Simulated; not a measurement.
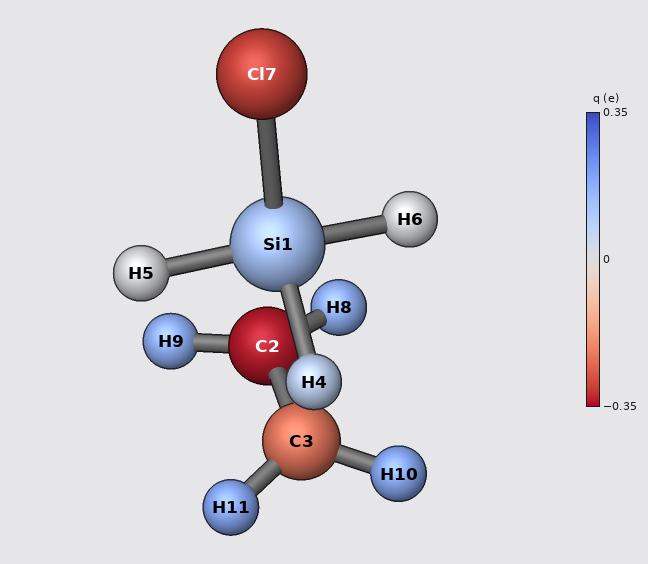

Atoms are coloured by their Mulliken charges. Computed geometry: PBE0-D4/def2-TZVP saddle-point search. Properties computed with RKS PBE0-D4/def2-TZVP.

Which atom carries the highest charge (most positive or least negative)?

Answer. H10, H11 (0.17 e).

And the lowest?

Answer. C2 (−0.33 e).

Give the Mulliken charges atom by atom.

```csv
atom,value (e)
Si1,0.12
C2,−0.33
C3,−0.22
H4,0.07
H5,0.00
H6,0.00
Cl7,−0.30
H8,0.16
H9,0.16
H10,0.17
H11,0.17
```

Mulliken values depend strongly on the basis set and can even reverse the polarity of a bond.

Timing: the PBE0-D4/def2-TZVP vibrational analysis behind this (11 atoms in its input) took 1.9 min on 4 threads of Arm Neoverse V2. The host was shared with other jobs. The program was a development build.
